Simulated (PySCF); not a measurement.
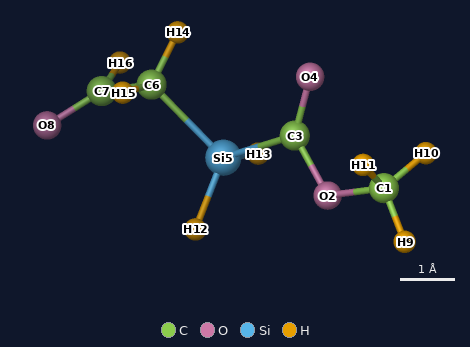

*The structure (ball-and-stick view, seen at a tilt; atoms are numbered from 1 in the order of the input).*

## NMR shielding calculation, with input and output: C₄H₈O₃Si

- system: C₄H₈O₃Si, SMILES COC(=O)[SiH2]CC=O
- method: GIAO CAM-B3LYP/pcSseg-1 NMR shielding, non-relativistic, IEF-PCM benzene (PySCF 2.14.0)

The geometry comes from this level: GFN2-xTB. Figures and captions count atoms from 1; the log counts them from 0 in places.

**The input**
```
{"job": {"xc": "CAM-B3LYP", "basis": "pcSseg-1", "solvent": "benzene", "kind": "nmr", "pop": false}, "charge": 0, "multiplicity": 1}
C      3.320299     0.460581    -0.046453
O      2.047848     0.082031     0.475819
C      1.027067     0.044215    -0.382124
O      1.130137     0.313216    -1.553153
Si    -0.566155    -0.540499     0.519499
C     -2.026820     0.253961    -0.432721
C     -3.286317    -0.345884     0.060679
O     -3.964473     0.089354     0.951742
H      4.019189     0.413651     0.784047
H      3.617275    -0.225371    -0.841795
H      3.271705     1.472072    -0.453768
H     -0.501113    -0.111209     1.912923
H     -0.617277    -2.002381     0.409671
H     -1.895925     0.072399    -1.498354
H     -2.025762     1.327982    -0.243606
H     -3.557277    -1.295174    -0.443349
```

The first line tells a small driver script what to run in PySCF; the rest is the geometry in Å.

Hardware: 1 CPU thread, shared host.

Launched with:
```bash
OMP_NUM_THREADS=1 python <driver script> task.json out
```

**What the program printed**
```
coarse grid: 14192 points
cycle   1  E = -671.8468499613  dE =  1.275e+00  |g| = 1.192e+00  |ddm| = 3.495e+00
cycle   2  E = -671.4819226069  dE =  3.649e-01  |g| = 1.895e+00  |ddm| = 1.925e+00
cycle   3  E = -672.1133222708  dE = -6.314e-01  |g| = 1.641e-01  |ddm| = 1.284e+00
cycle   4  E = -672.1168458617  dE = -3.524e-03  |g| = 9.768e-02  |ddm| = 1.331e-01
cycle   5  E = -672.1184017923  dE = -1.556e-03  |g| = 1.806e-02  |ddm| = 5.567e-02
cycle   6  E = -672.1184594916  dE = -5.770e-05  |g| = 9.091e-03  |ddm| = 1.880e-02
cycle   7  E = -672.1184756956  dE = -1.620e-05  |g| = 3.069e-03  |ddm| = 6.964e-03
cycle   8  E = -672.1184776293  dE = -1.934e-06  |g| = 9.691e-04  |ddm| = 3.665e-03
final grid: 133360 points
cycle   9  E = -672.2095511611  dE = -2.594e-05  |g| = 4.540e-03  |ddm| = 1.189e-02
cycle  10  E = -672.2095499759  dE =  1.185e-06  |g| = 5.368e-03  |ddm| = 5.396e-03
cycle  11  E = -672.2095552441  dE = -5.268e-06  |g| = 7.834e-04  |ddm| = 3.049e-03
cycle  12  E = -672.2095553449  dE = -1.008e-07  |g| = 1.887e-04  |ddm| = 5.211e-04
cycle  13  E = -672.2095553502  dE = -5.308e-09  |g| = 9.106e-05  |ddm| = 1.758e-04
cycle  14  E = -672.2095553517  dE = -1.511e-09  |g| = 2.075e-05  |ddm| = 6.059e-05
cycle  15  E = -672.2095553518  dE = -8.527e-11  |g| = 6.416e-06  |ddm| = 1.839e-05
```

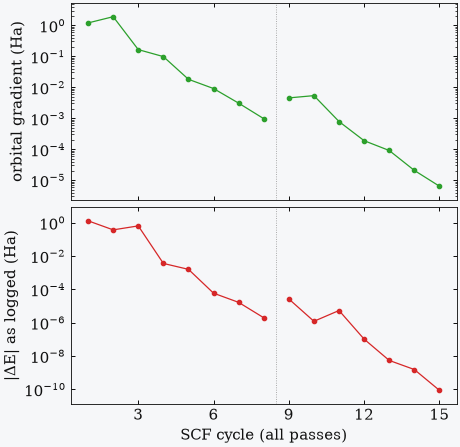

*Convergence of the self-consistent field: orbital gradient and size of the energy change against the SCF cycle. The dotted line marks the change from a coarse to the final integration grid.*

The first 8 cycles use a coarse grid, the final grid takes over at cycle 9, and the field converges after 15 cycles in all.

```
converged SCF energy = -672.2095553518

GIAO shielding tensors (ppm)
atom      isotropic    diamagn.    paramagn.     s11        s22        s33       span
  0 C      131.133     241.218    -110.085     98.502    118.115    176.782     78.280
  1 O      112.642     403.625    -290.983   -103.511    209.240    232.196    335.708
  2 C       -8.599     258.401    -267.000   -109.044     12.719     70.529    179.573
  3 O     -165.896     405.812    -571.707   -543.164   -261.683    307.161    850.325
  4 Si     402.051     882.577    -480.526    346.093    420.161    439.898     93.805
  5 C      149.691     256.225    -106.534    113.927    142.149    192.998     79.071
  6 C      -24.416     247.721    -272.137   -123.973    -47.395     98.119    222.092
  7 O     -347.592     397.451    -745.043   -959.537   -434.010    350.772   1310.308
  8 H       27.778      27.204       0.574     24.050     26.420     32.865      8.815
  9 H       27.636      27.763      -0.127     23.949     25.622     33.336      9.387
 10 H       27.693      28.301      -0.608     23.985     25.651     33.442      9.457
 11 H       27.565      31.289      -3.724     23.539     26.931     32.224      8.685
 12 H       27.351      30.685      -3.333     24.515     25.992     31.547      7.032
 13 H       28.979      32.653      -3.674     26.297     27.876     32.762      6.465
 14 H       29.399      32.779      -3.381     26.763     28.167     33.265      6.502
 15 H       21.836      26.398      -4.562     19.413     20.146     25.950      6.536
```

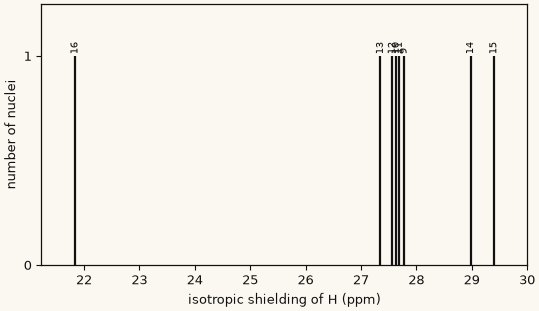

*Isotropic shieldings of the hydrogen nuclei in this fixed geometry, labelled by atom number; shielding grows to the right, so chemical shift grows to the left.*

The least shielded is H16 (21.8 ppm), the most shielded H15 (29.4 ppm).

**Key numbers**

- outcome: converged
- total energy: −672.209555 hartree
- HOMO: −8.94 eV
- LUMO: 0.38 eV
- dipole moment: 3.35 D
- isotropic shielding, C: −24.4 to 149.7 ppm
- isotropic shielding, O: −347.6 to 112.6 ppm
- isotropic shielding, Si: 402.1 ppm
- isotropic shielding, H: 21.8 to 29.4 ppm
- wall time: 33 s
- peak memory: 1 GiB

Hardware used: one thread of Arm Neoverse V1. The machine was shared with other jobs.
